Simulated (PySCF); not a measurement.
# H2Se, SMILES `[SeH2]`: electronic structure

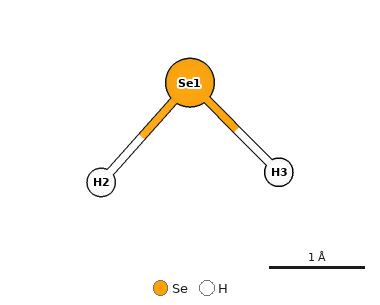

The molecule, with its atoms numbered as below. No frequency check shows the geometry to be a minimum.

Coordinates in Å:

```
Se1      0.0000   -0.0558    0.0000
H2       1.0283    0.9487    0.0000
H3      -1.0285    0.9485    0.0000
```

### 1. Bonding charge

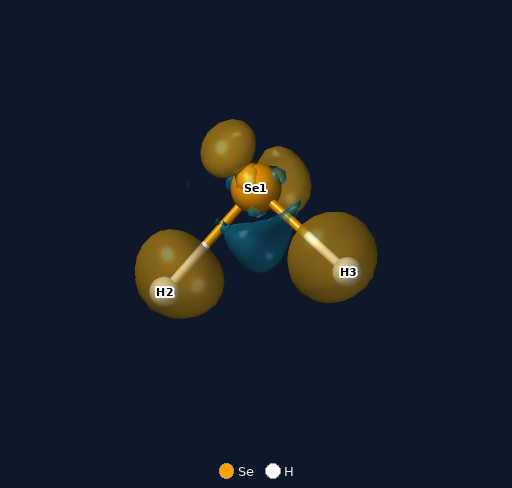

Deformation density (molecule less spherical, spin-averaged free atoms at the same positions), surfaces at ±0.12 e/Å³; yellow: gain, teal: loss.

PySCF calculation, BLYP/cc-pVDZ, gas phase; geometry: GFN2-xTB.

Q: Describe the bonding that the map shows.

A: Se1–H2 and Se1–H3: +0.23 e/Å³ at the bond critical point (bond length 1.44 Å, Mayer order 1.0). In all, 0.6 electrons gather in the regions of gain relative to the promolecule.

### 2. Local ionisation energy

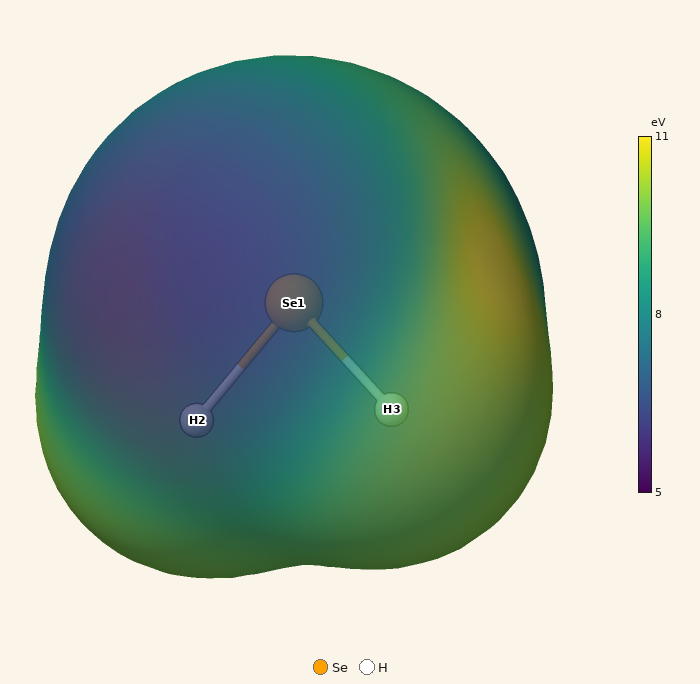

Average local ionisation energy on the surface of electron density 0.001 a.u.

Q: Where are the most loosely bound electrons on this surface?

A: The lowest value is 5.9 eV, 2.4 Å from Se1, and at like points elsewhere. For comparison, the highest occupied orbital lies at −5.5 eV.

Q: What volume does the surface enclose, and what is the dipole moment?

A: About 54 Å³; the dipole moment is 0.8 D.

### 3. Excited states

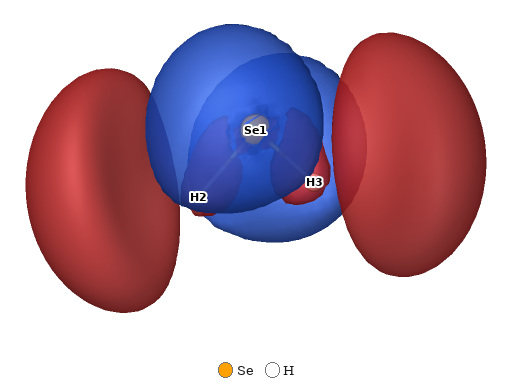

Unrelaxed difference density of S₃ less the ground state (TDA singlet states), ±0.006 e/Å³; red: gain, blue: loss.

Method: CAM-B3LYP/aug-cc-pVDZ; geometry: GFN2-xTB; program: PySCF.

Q: How does the charge move on excitation?

A: 0.91 e is displaced in all, largely into diffuse regions outside the molecule. The state: 7.14 eV (174 nm), f = 0.000 (dark), diffuse (Rydberg-like) orbital; the leading pair carries 100 %; hole on Se1 (90 %), electron on Se1 (40 %) and H2 and H3 (30 % each) (atom shares of so diffuse an orbital are rough); their centroids lie 0.7 Å apart.

### 4. Removing or adding an electron

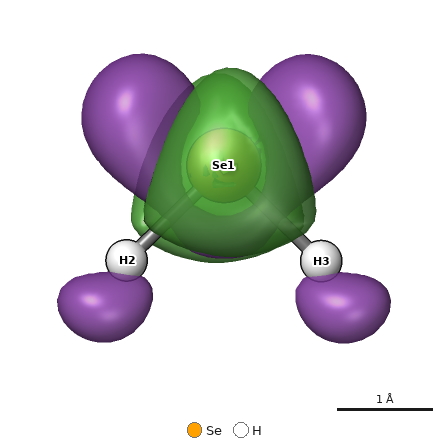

Dual descriptor f⁺ − f⁻ at ±0.04 e/Å³ (purple positive, green negative).

Method: B3LYP/def2-SVP; geometry: GFN2-xTB; program: PySCF.

Q: Which atoms come out as electrophilic, and which as nucleophilic?

A: Electrophilic (positive): H2 and H3 (+0.12). Nucleophilic (negative): Se1 (−0.23). f⁻ (Hirshfeld-condensed) is largest on Se1 (0.78); the vertical ionisation energy is 9.82 eV. f⁺ (Hirshfeld-condensed) is largest on Se1 (0.55); the vertical electron affinity is −2.90 eV (the stability of the anion's solution wasn't checked; negative, but this basis has no diffuse functions, so it doesn't show that the anion is unbound).

### 5. Localised orbitals

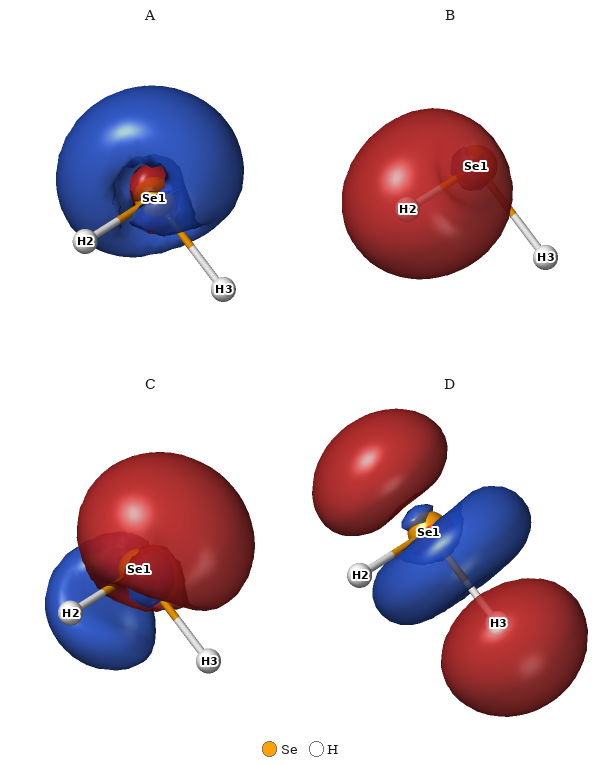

Intrinsic bond orbitals (IBO), occupied and valence-virtual; each surface holds about 80 % of the orbital's density. Energies are diagonal elements of the Fock matrix.

Method: HF/def2-TZVP; geometry: GFN2-xTB; program: PySCF.

Q: What does each orbital represent in a Lewis picture?

A: By panel:
- A: lone pair on Se1 (sp0.5-type) (Se1 100 %; −24.6 eV)
- B: σ bond Se1–H2 (Se1 52 %, H2 48 %; −18.1 eV)
- C: mixed core and valence orbital on Se1 (Se1 100 %; −37.7 eV)
- D: σ* orbital H3–Se1 (H3 51 %, Se1 49 %; 7.8 eV)

Q: Which has the smallest and which the largest spatial spread?

A: Smallest: B (0.97 Å); largest: D (1.38 Å).

Run times: 4 timed runs behind this (inputs of 3 atoms) took 0.77 to 15 s of wall time each, on one thread of Arm Neoverse V2. The hosts were shared, so the times are rough.
